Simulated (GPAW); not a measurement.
**1T-FeClI monolayer in an electric field**

How does 1T-FeClI monolayer screen a perpendicular field?

Method: GPAW, PAW setups; layer in a repeated cell with vacuum, relaxation of atoms and in-plane cell, in the first sound run; inputs show where later runs differ, in GPAW 26.7.0.

### Step 1. The starting structure

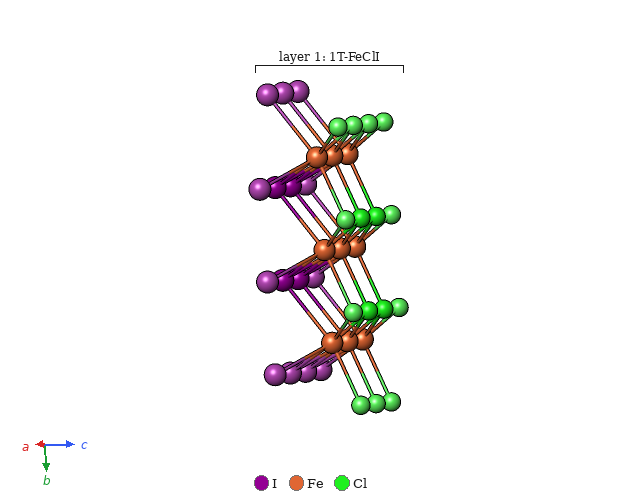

The starting structure, seen from the side, with the c axis across the page (iodine purple, iron orange, chlorine green). 2×2×1 cells are drawn. Some periodic images of atoms are drawn too.

The cell holds 3 atoms: 1 I, 1 Fe and 1 Cl. Its edges and angles: a = 3.604 Å, b = 3.604 Å, c = 20.629 Å, α = 90.0°, β = 90.0°, γ = 120.0°. Vacuum lies along c.

Structure file:

```
I Fe Cl
1.0
     3.60398    0.00000    0.00000
    -1.80199    3.12114    0.00000
     0.00000    0.00000   20.62940
I Fe Cl
1 1 1
Direct
  0.66667 0.33333 0.43627
  0.00000 0.00000 0.51691
  0.33333 0.66667 0.56373
```

### Step 2. Relaxation

Forces are removed first; all later runs use this geometry.

Contents of run.py:

```python
import json
import numpy as np
from ase import Atoms
from ase.filters import FrechetCellFilter
from ase.optimize import BFGS
from gpaw import GPAW, PW

slab = Atoms(
    ['I', 'Fe', 'Cl'],
    positions=[
        [1.80199, 1.04038, 9.00000],
        [0.00000, 0.00000, 10.66353],
        [-0.00000, 2.08076, 11.62938]],
    cell=[[3.60398, 0.0, 0.0], [-1.80199, 3.12114, 0.0], [0.0, 0.0, 20.6294]],
    pbc=[True, True, True],
    magmoms=[0.0, 4.0, 0.0])

slab.calc = GPAW(mode=PW(600), xc='PBE', kpts={'size': (9, 9, 1), 'gamma': True},
                 occupations={'name': 'fermi-dirac', 'width': 0.05}, nbands='160%',
                 convergence={'density': 1e-05}, maxiter=200,
                 symmetry={'tolerance': 1e-3}, txt='slab.txt')
result = {}
# The in-plane cell is free; stress needs a cell that repeats along all three vectors
path = []
opt = BFGS(FrechetCellFilter(slab, mask=[1, 1, 0, 0, 0, 1]), maxstep=0.2)
opt.attach(lambda: path.append((slab.get_potential_energy(), slab.positions.tolist(), slab.get_forces().tolist())))
result['relaxed'] = bool(opt.run(fmax=0.02, steps=45))
result['path'] = path
result['cell'] = slab.cell.tolist()
print('in-plane lattice', slab.cell.cellpar().round(4)[[0, 1, 5]])
energy = slab.get_potential_energy()
fermi = slab.calc.get_fermi_level()
v = slab.calc.get_electrostatic_potential().mean((0, 1)) - fermi
n = slab.calc.get_pseudo_density().mean((0, 1))
L = slab.cell[2, 2]
z = np.arange(len(v)) * L / len(v)
low, high = slab.positions[:, 2].min(), slab.positions[:, 2].max()
below, above = np.interp([low - 6.8, high + 6.8], z, v)
slopes = [np.interp(x, z, np.gradient(v, z)) for x in (low - 6.8, high + 6.8)]
eps = np.array([[slab.calc.get_eigenvalues(k, s) for k in range(len(slab.calc.get_ibz_k_points()))]
                for s in range(slab.calc.get_number_of_spins())]) - fermi
top, bottom = eps[eps < 0].max(), eps[eps > 0].min()
dipole = slab.get_dipole_moment()[2]
print(f'energy {energy:.4f} eV, Fermi level {fermi:.4f} eV, dipole {dipole:.5f} e A')
print(f'potential 6.8 A off the faces, from the Fermi level: lower {below:.4f} eV, upper {above:.4f} eV')
print(f'slope of the potential there: lower {slopes[0]:.5f}, upper {slopes[1]:.5f} eV/A')
print(f'nearest levels on the mesh: {top:.4f} and {bottom:.4f} eV')
print('magnetic moment', round(slab.get_magnetic_moment(), 3))
result.update(energy=energy, fermi=fermi, dipole=dipole, below=below, above=above, slopes=slopes, edges=[top, bottom],
              z=z.tolist(), v=v.tolist(), n=n.tolist(), positions=slab.positions.tolist(),
              forces=slab.get_forces(apply_constraint=False).tolist(), moments=slab.get_magnetic_moments().tolist())
json.dump(result, open('result.json', 'w'))
```

The run is started by

```console
$ OMP_NUM_THREADS=1 OPENBLAS_NUM_THREADS=1 python run.py
```

Log:

```text
Step          Energy          fmax
BFGS:    0      -12.713641        2.291270
BFGS:    1      -12.930688        1.867995
BFGS:    2      -13.371188        0.413202
BFGS:    3      -13.391438        0.226223
BFGS:    4      -13.393493        0.176318
BFGS:    5      -13.394689        0.120494
BFGS:    6      -13.395875        0.061391
BFGS:    7      -13.396134        0.021511
BFGS:    8      -13.396137        0.008828
in-plane lattice [  3.8176   3.8176 120.    ]
energy -13.3849 eV, Fermi level -2.1881 eV, dipole -0.05217 e A
potential 6.8 A off the faces, from the Fermi level: lower 5.0237 eV, upper 5.1707 eV
slope of the potential there: lower -0.03626, upper -0.03626 eV/A
nearest levels on the mesh: -0.0239 and 0.0161 eV
magnetic moment 4.0
```

Wall time 8.9 min (1 thread of Intel Xeon Platinum 8488C (Sapphire Rapids), shared host); peak memory 0.51 GiB.

This step gave:

```
dipole along the normal                    : -0.05217 e·Å
levels nearest the Fermi level on the mesh : -0.02386, 0.01605 eV from the Fermi level
site moments                               : 0.1598, 3.359, 0.07940 μB
sum of the site moments                    : 3.598 μB
```

Electrostatic potential energy of an electron (without an applied field's), less the Fermi level, planar mean against z:

```csv
z (Å),"electrostatic potential energy of an electron (without an applied field's), less the Fermi level, planar mean (eV)"
0,5.10
2,5.03
4,4.95
6,4.87
8,0.141
10,-2.99
12,-10.0
14,5.31
16,5.27
18,5.19
20,5.12
```

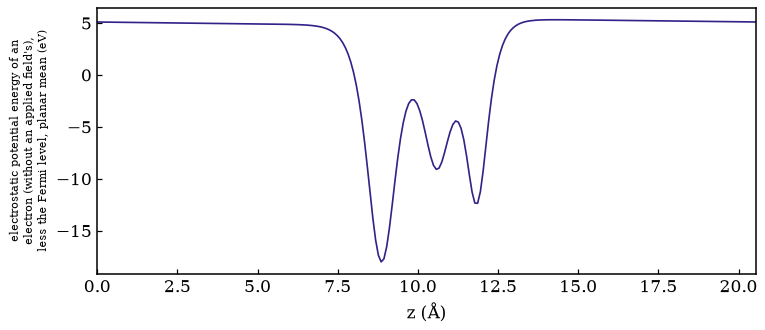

Electrostatic potential energy of an electron (without an applied field's), less the Fermi level, planar mean against z.

The pseudo valence density, planar mean oscillates, so the rows of the table below give means over windows of 1 Å about each position, cut where the curve ends. Its maxima inside the range that stand out by 2 % of the span (Å: e/Å³): 8.4: 0.301, 9.5: 0.342, 10.7: 0.670, 11.5: 0.434. Its minima: 8.8: 0.161, 10.0: 0.279, 11.2: 0.391.

Table of pseudo valence density, planar mean by z; means over each step:

```csv
z (Å),"pseudo valence density, planar mean (e/Å³)"
5,4.4e-5
6,8.9e-4
7,0.0178
8,0.186
9,0.247
10,0.365
11,0.494
12,0.357
13,0.0723
14,0.00269
15,9.9e-5
16,4.0e-6
```

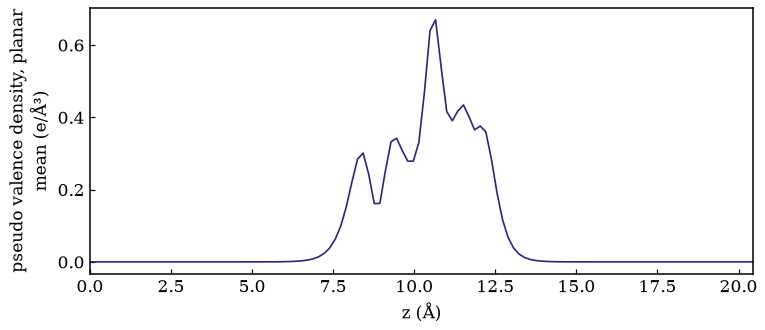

Pseudo valence density, planar mean against z.

Site moment by atom:

```csv
atom,site moment (μB)
I1,0.16
Fe2,3.36
Cl3,0.08
```

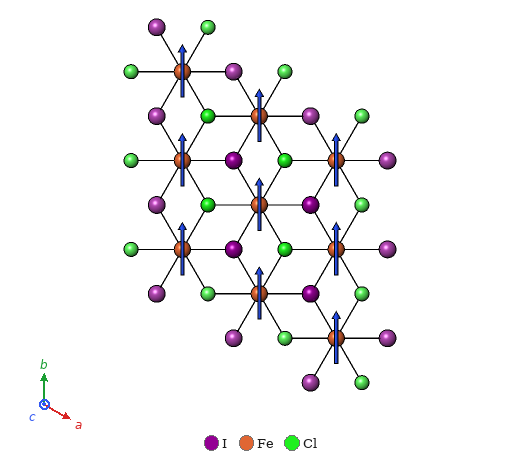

Site moment as arrows, the longest 3.36 μB. Up and down stand for the sign. Arrows give size and sign along the axis of quantisation, drawn up and down the page. 2×2×1 cells are drawn. Some periodic images of atoms are drawn too.

The relaxation lowered the energy of the cell by 0.678 eV (energies extrapolated to zero smearing; the optimiser's log prints free energies). The largest force left on a free atom is 0.0088 eV/Å.

### Step 3. Plane waves, PBE

The work function is the vacuum plateau of the electrostatic potential less the Fermi level; a dipole layer lets the two faces have plateaus of their own.

This step: GPAW, PAW setups; slab in vacuum (GPAW 26.7.0).

The cell differs from the one that the last finished run ended in (c 20.629 → 20.976 Å).

run.py, as its differences from that of step 2:

```diff
@@ -3,4 +3,2 @@
 from ase import Atoms
-from ase.filters import FrechetCellFilter
-from ase.optimize import BFGS
 from gpaw import GPAW, PW
@@ -10,22 +8,15 @@
     positions=[
-        [1.80199, 1.04038, 9.00000],
-        [0.00000, 0.00000, 10.66353],
-        [-0.00000, 2.08076, 11.62938]],
-    cell=[[3.60398, 0.0, 0.0], [-1.80199, 3.12114, 0.0], [0.0, 0.0, 20.6294]],
-    pbc=[True, True, True],
+        [1.90881, 1.10205, 9.00000],
+        [-0.00000, 0.00000, 10.72422],
+        [0.00000, 2.20410, 11.97636]],
+    cell=[[3.81762, -0.0, 0.0], [-1.90881, 3.30616, 0.0], [0.0, 0.0, 20.9764]],
+    pbc=[True, True, False],
     magmoms=[0.0, 4.0, 0.0])
 
-slab.calc = GPAW(mode=PW(600), xc='PBE', kpts={'size': (9, 9, 1), 'gamma': True},
+slab.calc = GPAW(mode=PW(400), xc='PBE', kpts={'size': (9, 9, 1), 'gamma': True},
                  occupations={'name': 'fermi-dirac', 'width': 0.05}, nbands='160%',
                  convergence={'density': 1e-05}, maxiter=200,
+                 poissonsolver={'dipolelayer': 'xy'},
                  symmetry={'tolerance': 1e-3}, txt='slab.txt')
 result = {}
-# The in-plane cell is free; stress needs a cell that repeats along all three vectors
-path = []
-opt = BFGS(FrechetCellFilter(slab, mask=[1, 1, 0, 0, 0, 1]), maxstep=0.2)
-opt.attach(lambda: path.append((slab.get_potential_energy(), slab.positions.tolist(), slab.get_forces().tolist())))
-result['relaxed'] = bool(opt.run(fmax=0.02, steps=45))
-result['path'] = path
-result['cell'] = slab.cell.tolist()
-print('in-plane lattice', slab.cell.cellpar().round(4)[[0, 1, 5]])
 energy = slab.get_potential_energy()
```

Log:

```text
energy -13.2391 eV, Fermi level -2.2405 eV, dipole -0.04029 e A
potential 6.8 A off the faces, from the Fermi level: lower 4.8154 eV, upper 5.3927 eV
slope of the potential there: lower -0.00003, upper 0.00002 eV/A
nearest levels on the mesh: -0.0239 and 0.0161 eV
magnetic moment 4.0
```

The job ended after 39 s (1 thread; peak memory 0.26 GiB).

This step gave:

| Property | Result |
| --- | --- |
| dipole along the normal | -0.04029 e·Å |
| levels nearest the Fermi level on the mesh | -0.02395, 0.01611 eV from the Fermi level |
| upper work function | 5.393 eV |
| lower work function | 4.815 eV |
| site moments | 0.1589, 3.358, 0.07836 μB |
| sum of the site moments | 3.595 μB |

Table of electrostatic potential energy of an electron (without an applied field's), less the Fermi level, planar mean by z:

```csv
z (Å),"electrostatic potential energy of an electron (without an applied field's), less the Fermi level, planar mean (eV)"
0,5.10
1,4.82
2,4.82
3,4.82
4,4.82
5,4.81
6,4.81
7,4.65
8,1.61
9,-18.0
10,-2.44
11,-7.08
12,-12.3
13,4.19
14,5.35
15,5.39
16,5.39
17,5.39
18,5.39
19,5.39
20,5.39
```

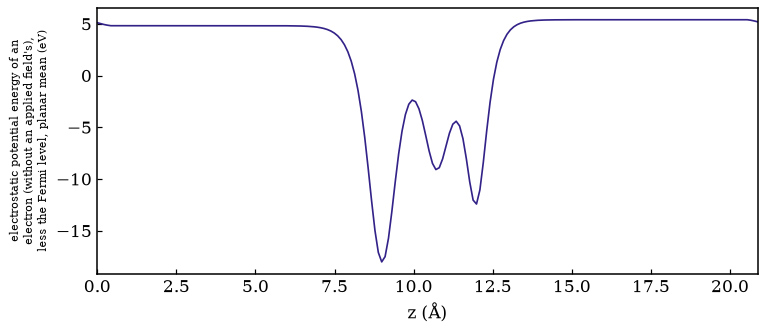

Electrostatic potential energy of an electron (without an applied field's), less the Fermi level, planar mean, plotted against z.

The pseudo valence density, planar mean oscillates, so the rows of the table below give means over windows of 1 Å about each position, cut where the curve ends. Its maxima inside the range that stand out by 2 % of the span (Å: e/Å³): 8.6: 0.301, 9.6: 0.336, 10.7: 0.679, 11.6: 0.430. Its minima: 9.0: 0.147, 10.1: 0.275, 11.3: 0.394.

The pseudo valence density, planar mean by z; means over each step:

```csv
z (Å),"pseudo valence density, planar mean (e/Å³)"
5,3.2e-5
6,6.3e-4
7,0.0119
8,0.154
9,0.240
10,0.333
11,0.514
12,0.378
13,0.107
14,0.00415
15,1.6e-4
16,6.3e-6
```

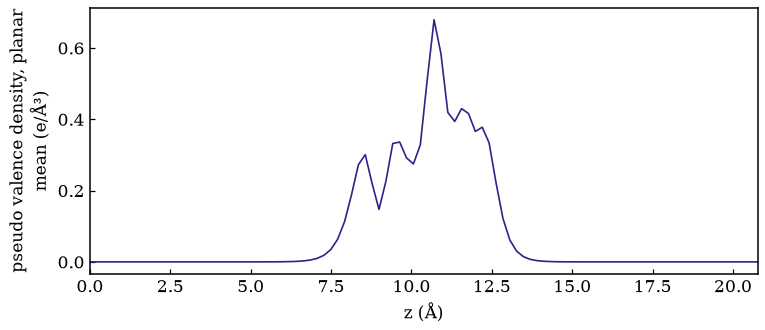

Pseudo valence density, planar mean, plotted against z.

The potential is flat to 2.9e-5 eV/Å where it is read, so the vacuum is wide enough.

### Step 4. Field on

A uniform field along the normal polarises the slab; the atoms stay fixed, so this is the electronic response alone.

run.py, as its differences from that of step 3:

```diff
@@ -4,2 +4,3 @@
 from gpaw import GPAW, PW
+from gpaw.external import ConstantElectricField
 
@@ -19,2 +20,3 @@
                  poissonsolver={'dipolelayer': 'xy'},
+                 external=ConstantElectricField(-0.2, [0, 0, 1]),
                  symmetry={'tolerance': 1e-3}, txt='slab.txt')
```

Log:

```text
energy -13.2533 eV, Fermi level -2.2026 eV, dipole -0.10592 e A
potential 6.8 A off the faces, from the Fermi level: lower 4.2960 eV, upper 5.8145 eV
slope of the potential there: lower -0.00003, upper 0.00002 eV/A
nearest levels on the mesh: -0.0213 and 0.0136 eV
magnetic moment 4.0
```

It took 2 min on 1 thread; peak memory 0.39 GiB.

Numbers from this step:

```
dipole along the normal                                         : -0.1059 e·Å
levels nearest the Fermi level on the mesh                      : -0.02130, 0.01358 eV from the Fermi level
site moments                                                    : 0.1616, 3.356, 0.07705 μB
potential below the slab, the applied field's own ramp left out : 4.296 eV from the Fermi level
potential above the slab, the applied field's own ramp left out : 5.815 eV from the Fermi level
```

Table of electrostatic potential energy of an electron (without an applied field's), less the Fermi level, planar mean by z:

```csv
z (Å),"electrostatic potential energy of an electron (without an applied field's), less the Fermi level, planar mean (eV)"
0,5.06
2,4.30
4,4.30
6,4.29
8,1.17
10,-2.52
12,-12.0
14,5.77
16,5.81
18,5.81
20,5.81
```

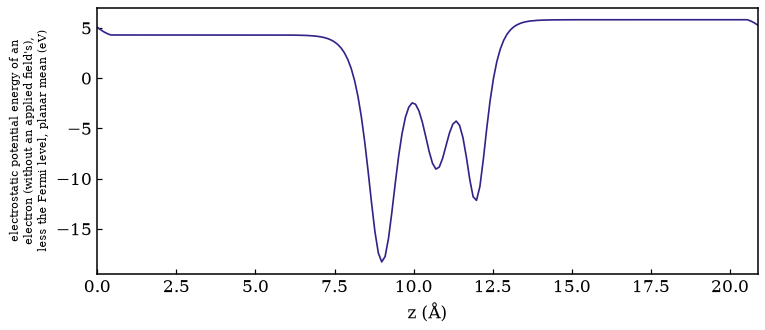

Electrostatic potential energy of an electron (without an applied field's), less the Fermi level, planar mean, plotted against z.

The dipole is now -0.106 e Å, against -0.040 in the run without a field.

### Step 5. Field on

run.py, as its differences from that of step 4:

```diff
@@ -20,3 +20,3 @@
                  poissonsolver={'dipolelayer': 'xy'},
-                 external=ConstantElectricField(-0.2, [0, 0, 1]),
+                 external=ConstantElectricField(-0.1, [0, 0, 1]),
                  symmetry={'tolerance': 1e-3}, txt='slab.txt')
```

Log:

```text
energy -13.2443 eV, Fermi level -2.2211 eV, dipole -0.07309 e A
potential 6.8 A off the faces, from the Fermi level: lower 4.5552 eV, upper 5.6031 eV
slope of the potential there: lower -0.00003, upper 0.00002 eV/A
nearest levels on the mesh: -0.0212 and 0.0138 eV
magnetic moment 4.0
```

Run time: 2.2 min. Hardware: 1 thread; peak memory 0.38 GiB.

Numbers from this step:

```
dipole along the normal                                         : -0.07309 e·Å
levels nearest the Fermi level on the mesh                      : -0.02117, 0.01378 eV from the Fermi level
site moments                                                    : 0.1602, 3.357, 0.07769 μB
potential below the slab, the applied field's own ramp left out : 4.555 eV from the Fermi level
potential above the slab, the applied field's own ramp left out : 5.603 eV from the Fermi level
```

Table of electrostatic potential energy of an electron (without an applied field's), less the Fermi level, planar mean by z:

```csv
z (Å),"electrostatic potential energy of an electron (without an applied field's), less the Fermi level, planar mean (eV)"
0,5.08
2,4.56
4,4.56
6,4.55
8,1.39
10,-2.48
12,-12.1
14,5.56
16,5.60
18,5.60
20,5.60
```

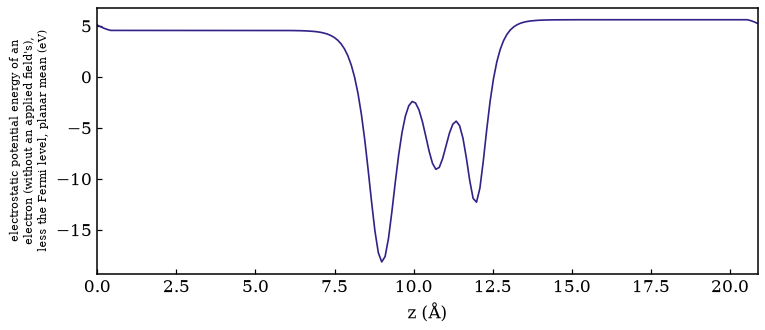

Electrostatic potential energy of an electron (without an applied field's), less the Fermi level, planar mean against z.

The dipole is now -0.0731 e Å, against -0.040 in the run without a field.

### Step 6. In a field

run.py, as its differences from that of step 5:

```diff
@@ -20,3 +20,3 @@
                  poissonsolver={'dipolelayer': 'xy'},
-                 external=ConstantElectricField(-0.1, [0, 0, 1]),
+                 external=ConstantElectricField(-0.05, [0, 0, 1]),
                  symmetry={'tolerance': 1e-3}, txt='slab.txt')
```

Log:

```text
energy -13.2410 eV, Fermi level -2.2306 eV, dipole -0.05667 e A
potential 6.8 A off the faces, from the Fermi level: lower 4.6851 eV, upper 5.4976 eV
slope of the potential there: lower -0.00003, upper 0.00002 eV/A
nearest levels on the mesh: -0.0211 and 0.0139 eV
magnetic moment 4.0
```

The job ended after 2.2 min (1 thread; peak memory 0.38 GiB).

### Step 7. Field on

run.py, as its differences from that of step 6:

```diff
@@ -20,3 +20,3 @@
                  poissonsolver={'dipolelayer': 'xy'},
-                 external=ConstantElectricField(-0.05, [0, 0, 1]),
+                 external=ConstantElectricField(0.05, [0, 0, 1]),
                  symmetry={'tolerance': 1e-3}, txt='slab.txt')
```

Log:

```text
energy -13.2370 eV, Fermi level -2.2503 eV, dipole -0.02381 e A
potential 6.8 A off the faces, from the Fermi level: lower 4.9461 eV, upper 5.2875 eV
slope of the potential there: lower -0.00003, upper 0.00002 eV/A
nearest levels on the mesh: -0.0210 and 0.0141 eV
magnetic moment 4.0
```

It took 2.1 min on 1 thread; peak memory 0.38 GiB.

Table of electrostatic potential energy of an electron (without an applied field's), less the Fermi level, planar mean by z:

```csv
z (Å),"electrostatic potential energy of an electron (without an applied field's), less the Fermi level, planar mean (eV)"
0,5.12
1,4.95
2,4.95
3,4.95
4,4.95
5,4.95
6,4.94
7,4.78
8,1.72
9,-17.9
10,-2.42
11,-7.10
12,-12.3
13,4.09
14,5.25
15,5.29
16,5.29
17,5.29
18,5.29
19,5.29
20,5.29
```

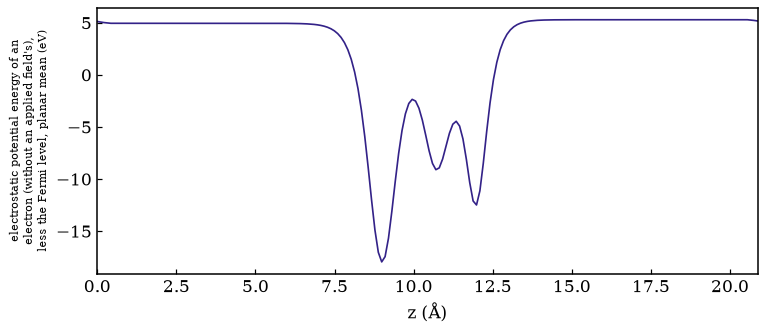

Electrostatic potential energy of an electron (without an applied field's), less the Fermi level, planar mean against z.

### Step 8. Field on

run.py, as its differences from that of step 7:

```diff
@@ -20,3 +20,3 @@
                  poissonsolver={'dipolelayer': 'xy'},
-                 external=ConstantElectricField(0.05, [0, 0, 1]),
+                 external=ConstantElectricField(0.1, [0, 0, 1]),
                  symmetry={'tolerance': 1e-3}, txt='slab.txt')
```

Log:

```text
energy -13.2362 eV, Fermi level -2.2604 eV, dipole -0.00737 e A
potential 6.8 A off the faces, from the Fermi level: lower 5.0771 eV, upper 5.1828 eV
slope of the potential there: lower -0.00003, upper 0.00002 eV/A
nearest levels on the mesh: -0.0209 and 0.0142 eV
magnetic moment 4.0
```

Run time: 2.1 min. Hardware: 1 thread; peak memory 0.38 GiB.

The dipole is now -0.00737 e Å, against -0.040 in the run without a field.

### Step 9. In a field

run.py, as its differences from that of step 8:

```diff
@@ -20,3 +20,3 @@
                  poissonsolver={'dipolelayer': 'xy'},
-                 external=ConstantElectricField(0.1, [0, 0, 1]),
+                 external=ConstantElectricField(0.2, [0, 0, 1]),
                  symmetry={'tolerance': 1e-3}, txt='slab.txt')
```

Log:

```text
energy -13.2370 eV, Fermi level -2.2811 eV, dipole 0.02555 e A
potential 6.8 A off the faces, from the Fermi level: lower 5.3400 eV, upper 4.9737 eV
slope of the potential there: lower -0.00003, upper 0.00002 eV/A
nearest levels on the mesh: -0.0208 and 0.0144 eV
magnetic moment 4.0
```

Wall time 2.2 min (1 thread); peak memory 0.38 GiB.

(Part 1 of 2 ends here.)

[Logs are printed without paths, hosts, clocks, repeated set-up lines and the standing remarks that a program may print on its own settings, such as how far it seeks lower states.]

[Hosts, paths, dates, database ids (printed as entryN), source tags and the programs' standing remarks are cut or masked in the printed files.]
